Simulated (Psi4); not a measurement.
Single-point calculation of AlAsH3F3

AlAsH3F3, SMILES [F][Al-]([F])([F])[AsH3+], computed with r2SCAN/def2-TZVPP, RKS, dispersion D4 (Psi4 1.11).

The geometry was optimised with PBE0/def2-TZVP.

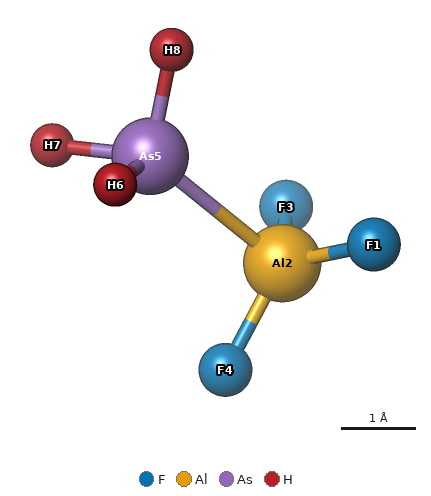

**Figure 1.** The structure (ball-and-stick view, seen at a tilt; atoms are numbered from 1 in the order of the input). Sticks mark near contacts. Bond lengths as drawn: Al–As 2.59 Å, Al–F 1.65 Å and As–H 1.50 Å.

### Input file (calc.in)
```
memory 3.3 GB

molecule molecule1 {
  F      1.09446323    -2.67741500     3.54098960
  Al     1.44708235    -2.41955809     0.45336986
  F      4.20982415    -1.44362415    -0.61474492
  F     -0.20735776    -4.34602049    -1.35671564
  As    -1.12241039     1.67169897    -0.28245358
  H     -3.90995107     1.64677160     0.25920806
  H     -1.19484359     2.77023456    -2.90053496
  H     -0.41597029     4.01652595     1.15554674
  units au
  symmetry c1
}

set globals {
  basis def2-TZVPP
  reference rks
  scf_type df
  dft_radial_points 99
  dft_spherical_points 590
}

energy("r2scan-d4")
```

Run on 2 threads of Intel Xeon (Granite Rapids), 64 GiB of memory available, shared host.

Run as:
```bash
psi4 -n 2 calc.in calc.out
```

### What the program printed
```
Psi4 1.11 release

   => Loading Basis Set <=

    Name: DEF2-TZVPP
    Role: ORBITAL
    Keyword: BASIS

   => R2SCAN-D4(BJ,EEQ)ATM: Empirical Dispersion <=

        a1 =       0.515592
        a2 =       5.773429
       alp =      16.000000
        s6 =       1.000000
        s8 =       0.601875
        s9 =       1.000000
        ga =       3.000000
        gc =       2.000000
        wf =       6.000000

         ---------------------------------------------------------
                                   SCF
                              RKS Reference
                        2 Threads,   3147 MiB Core
         ---------------------------------------------------------

  ==> Geometry <==

    Molecular point group: c1
    Full point group: C1

    Geometry (in Bohr), charge = 0, multiplicity = 1:

       Center              X                  Y                   Z               Mass
    ------------   -----------------  -----------------  -----------------  -----------------
         F            0.809008858490    -2.106780748535     3.421228822500    18.998403162730
         AL           1.161627978490    -1.848923838535     0.333609082500    26.981538530000
         F            3.924369778490    -0.872989898535    -0.734505697500    18.998403162730
         F           -0.492812131510    -3.775386238535    -1.476476417500    18.998403162730
         AS          -1.407864761510     2.242333221465    -0.402214357500    74.921594570000
         H           -4.195405441510     2.217405851465     0.139447282500     1.007825032230
         H           -1.480297961510     3.340868811465    -3.020295737500     1.007825032230
         H           -0.701424661510     4.587160201465     1.035785962500     1.007825032230

  Running in c1 symmetry.

  Rotational constants: A =      0.10752  B =      0.04269  C =      0.04268 [cm^-1]
  Rotational constants: A =   3223.34931  B =   1279.70733  C =   1279.38598 [MHz]
  Nuclear repulsion =  441.679041922247904

  Charge       = 0
  Multiplicity = 1
  Electrons    = 76
  Nalpha       = 38
  Nbeta        = 38

  ==> Algorithm <==

  SCF Algorithm Type is DF.
  DIIS enabled.
  MOM disabled.
  Fractional occupation disabled.
  Guess Type is SAD.
  Energy threshold   = 1.00e-06
  Density threshold  = 1.00e-06
  Integral threshold = 1.00e-12

  ==> Primary Basis <==

  Basis Set: DEF2-TZVPP
    Blend: DEF2-TZVPP
    Number of shells: 81
    Number of basis functions: 225
    Number of Cartesian functions: 256
    Spherical Harmonics?: true
    Max angular momentum: 3

  ==> DFT Potential <==

   => LibXC <=

    Version 7.1.2

   => Composite Functional: R2SCAN-D4BJEEQATM <=

    r2SCAN Meta-GGA XC Functional  (0.1021/acs.jpclett.0c02405)

    Deriv               =              1
    GGA                 =           TRUE
    Meta                =           TRUE

    Exchange Hybrid     =          FALSE
    MP2 Hybrid          =          FALSE

   => Exchange Functionals <=

    1.0000   XC_MGGA_X_R2SCAN

   => Correlation Functionals <=

    1.0000   XC_MGGA_C_R2SCAN

   => LibXC Density Thresholds  <==

    XC_MGGA_C_R2SCAN:  1.00E-15
    XC_MGGA_X_R2SCAN:  1.00E-11

   => Molecular Quadrature <=

    Radial Scheme          =       TREUTLER
    Pruning Scheme         =           NONE
    Nuclear Scheme         =       TREUTLER

    Blocking Scheme        =         OCTREE
    BS radius alpha        =              1
    Pruning alpha          =              1
    Radial Points          =             99
    Spherical Points       =            590
    Total Points           =         445751
    Total Blocks           =           3215
    Max Points             =            256
    Max Functions          =            203
    Weights Tolerance      =       1.00E-15

   => Loading Basis Set <=

    Name: (DEF2-TZVPP AUX)
    Role: JKFIT
    Keyword: DF_BASIS_SCF

  ==> Integral Setup <==

  DFHelper Memory: AOs need 0.241 GiB; user supplied 0.241 GiB.
  SCF_SUBTYPE=INCORE selected. In-core MEM_DF algorithm will be used.
  Using in-core AOs.

  ==> MemDFJK: Density-Fitted J/K Matrices <==

    J tasked:                   Yes
    K tasked:                    No
    wK tasked:                   No
    Memory [MiB]:               246
    Algorithm:                 Core
    Schwarz Cutoff:           1E-12
    Mask sparsity (%):      12.4444
    Fitting Condition:        1E-10

   => Auxiliary Basis Set <=

  Basis Set: (DEF2-TZVPP AUX)
    Blend: DEF2-UNIVERSAL-JKFIT
    Number of shells: 191
    Number of basis functions: 679
    Number of Cartesian functions: 865
    Spherical Harmonics?: true
    Max angular momentum: 5

  Cached 33.3% of DFT collocation blocks in 1.400 [GiB].

  Minimum eigenvalue in the overlap matrix is 4.3984799847E-03.
  Reciprocal condition number of the overlap matrix is 8.4305752057E-04.
    Using symmetric orthogonalization.

  ==> Pre-Iterations <==

  SCF Guess: Superposition of Atomic Densities via on-the-fly atomic UHF (no occupation information).

   -------------------------
    Irrep   Nso     Nmo
   -------------------------
     A        225     225
   -------------------------
    Total     225     225
   -------------------------

  ==> Iterations <==

                           Total Energy        Delta E     RMS |[F,P]|

   @DF-RKS iter SAD: -2776.26588110146213   -2.77627e+03   0.00000e+00
   @DF-RKS iter   1: -2778.26363623367115   -1.99776e+00   1.34036e-02 ADIIS/DIIS
   @DF-RKS iter   2: -2775.93904116971726    2.32460e+00   2.30321e-02 ADIIS/DIIS
   @DF-RKS iter   3: -2779.85299653841366   -3.91396e+00   1.21423e-03 ADIIS/DIIS
   @DF-RKS iter   4: -2779.86138189343046   -8.38536e-03   7.02268e-04 ADIIS/DIIS
   @DF-RKS iter   5: -2779.86998518865767   -8.60330e-03   1.22847e-04 ADIIS/DIIS
   @DF-RKS iter   6: -2779.87018073328318   -1.95545e-04   2.87166e-05 DIIS
   @DF-RKS iter   7: -2779.87019835307592   -1.76198e-05   6.51724e-06 DIIS
   @DF-RKS iter   8: -2779.87019957557823   -1.22250e-06   5.52020e-07 DIIS
   @DF-RKS iter   9: -2779.87019958122073   -5.64251e-09   1.99960e-07 DIIS
  Energy and wave function converged.

  ==> Post-Iterations <==

   Electrons on quadrature grid:
      Ntotal   =   75.9999985433 ; deviation = -1.457e-06

    Orbital Energies [Eh]
    ---------------------

    Doubly Occupied:

       1A   -425.317200     2A    -55.763045     3A    -53.705160
       4A    -47.960161     5A    -47.960161     6A    -47.958913
       7A    -24.436632     8A    -24.436610     9A    -24.436572
      10A     -6.995830    11A     -5.032685    12A     -5.032683
      13A     -5.028059    14A     -4.073323    15A     -2.614297
      16A     -2.609283    17A     -2.609274    18A     -1.609707
      19A     -1.609706    20A     -1.606077    21A     -1.606075
      22A     -1.604495    23A     -1.098767    24A     -1.087841
      25A     -1.087794    26A     -0.672145    27A     -0.434853
      28A     -0.413841    29A     -0.413725    30A     -0.388860
      31A     -0.388812    32A     -0.383723    33A     -0.357708
      34A     -0.357671    35A     -0.349400    36A     -0.349345
      37A     -0.332941    38A     -0.317674

    Virtual:

      39A     -0.045743    40A     -0.045547    41A     -0.027606
      42A      0.023120    43A      0.063313    44A      0.080821
      45A      0.081018    46A      0.142701    47A      0.143840
      48A      0.143973    49A      0.205541    50A      0.205663
      51A      0.208420    52A      0.225038    53A      0.279894
      54A      0.280116    55A      0.341921    56A      0.342168
      57A      0.354291    58A      0.354838    59A      0.388220
      60A      0.402473    61A      0.413556    62A      0.413688
      63A      0.496114    64A      0.503781    65A      0.504062
      66A      0.563671    67A      0.614736    68A      0.639040
      69A      0.643392    70A      0.645017    71A      0.645192
      72A      0.688444    73A      0.688624    74A      0.723691
      75A      0.762548    76A      0.762787    77A      0.777527
      78A      0.778704    79A      0.779315    80A      0.836166
      81A      0.836670    82A      0.865261    83A      0.865785
      84A      0.904677    85A      0.908429    86A      0.908715
      87A      0.962816    88A      0.981212    89A      0.999193
      90A      0.999718    91A      1.023979    92A      1.024501
      93A      1.044611    94A      1.050338    95A      1.051101
      96A      1.086983    97A      1.087150    98A      1.190605
      99A      1.201616   100A      1.204249   101A      1.205447
     102A      1.311884   103A      1.402290   104A      1.415268
     105A      1.415500   106A      1.493572   107A      1.497006
     108A      1.497476   109A      1.649639   110A      1.649988
     111A      1.675273   112A      1.961008   113A      2.059477
     114A      2.060290   115A      2.063865   116A      2.064186
     117A      2.139453   118A      2.170531   119A      2.170982
     120A      2.229604   121A      2.345430   122A      2.345867
     123A      2.389103   124A      2.389599   125A      2.407600
     126A      2.484810   127A      2.485302   128A      2.490318
     129A      2.539513   130A      2.653656   131A      2.679151
     132A      2.680354   133A      2.689097   134A      2.740189
     135A      2.740353   136A      3.027428   137A      3.027867
     138A      3.102173   139A      3.159363   140A      3.159517
     141A      3.165356   142A      3.213566   143A      3.213651
     144A      3.269950   145A      3.270480   146A      3.357332
     147A      3.358310   148A      3.361490   149A      3.387228
     150A      3.387979   151A      3.465346   152A      3.478795
     153A      3.492195   154A      3.515403   155A      3.516042
     156A      3.546461   157A      3.548677   158A      3.612797
     159A      3.621715   160A      3.622356   161A      3.629171
     162A      3.755599   163A      3.861346   164A      3.861838
     165A      3.865482   166A      3.866186   167A      3.927004
     168A      3.927491   169A      3.932703   170A      3.932764
     171A      4.099905   172A      4.226661   173A      4.247729
     174A      4.248386   175A      4.267104   176A      4.267430
     177A      4.415745   178A      4.440441   179A      4.440477
     180A      4.944473   181A      4.944812   182A      6.916150
     183A      6.969578   184A      6.973429   185A      6.982869
     186A      6.982934   187A      6.991017   188A      6.991857
     189A      6.991933   190A      6.995625   191A      6.998306
     192A      6.998328   193A      7.006181   194A      7.012999
     195A      7.013359   196A      7.013428   197A      7.017391
     198A      7.017428   199A      7.031754   200A      7.031857
     201A      7.038501   202A      7.067718   203A      7.067894
     204A      8.048706   205A      8.350121   206A      8.405821
     207A      8.406143   208A      8.461146   209A      8.461442
     210A      8.490682   211A      8.668123   212A      8.668570
     213A      8.677803   214A      8.711054   215A      8.711226
     216A      8.774961   217A      8.775040   218A      8.858956
     219A      8.946918   220A      9.505418   221A      9.844273
     222A      9.844774   223A     56.921349   224A     56.921865
     225A     56.954521

    Final Occupation by Irrep:
              A
    DOCC [    38 ]
    NA   [    38 ]
    NB   [    38 ]

  @DF-RKS Final Energy: -2779.87019958122073

   => Energetics <=

    Nuclear Repulsion Energy =            441.6790419222479045
    One-Electron Energy =               -4754.0212393049523598
    Two-Electron Energy =                1666.8056633134997355
    DFT Exchange-Correlation Energy =    -134.3322642831124654
    Empirical Dispersion Energy =          -0.0014012289032713
    VV10 Nonlocal Energy =                  0.0000000000000000
    Total Energy =                      -2779.8701995812207315

Computation Completed

Properties will be evaluated at   0.000000,   0.000000,   0.000000 [a0]

Properties computed using the SCF density matrix

 Multipole Moments:

 ------------------------------------------------------------------------------------
     Multipole            Electronic (a.u.)      Nuclear  (a.u.)        Total (a.u.)
 ------------------------------------------------------------------------------------

 L = 1.  Multiply by 2.5417464519 to convert [e a0] to [Debye]
 Dipole X            :         -1.5491833            0.4295971           -1.1195862
 Dipole Y            :          2.4745612           -0.6899907            1.7845705
 Dipole Z            :         -0.4307694            0.1110021           -0.3197673
 Magnitude           :                                                    2.1308253

 ------------------------------------------------------------------------------------

	total time  =         28 seconds =       0.47 minutes

    Psi4 run time: 0:00:27.56
```

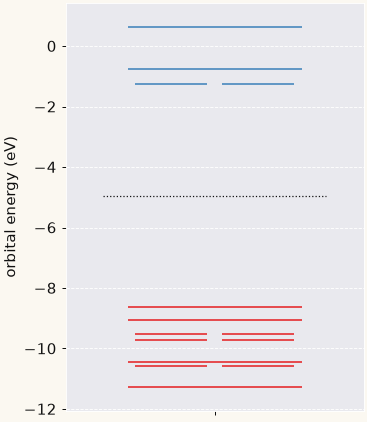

**Figure 2.** Orbital energies near the frontier; the dotted line parts filled from empty levels, and levels within 0.02 eV of each other stand side by side. Highest filled −8.64 eV, lowest empty −1.24 eV, 7.40 eV apart.

### Key numbers

- outcome: converged
- total energy: −2779.870200 hartree
- dispersion energy: −0.001401 hartree
- basis functions: 225
- HOMO: −8.64 eV
- LUMO: −1.24 eV
- dipole moment: 5.42 D
- wall time: 29 s (CPU time 1.7 min)
- peak memory: 2 GiB
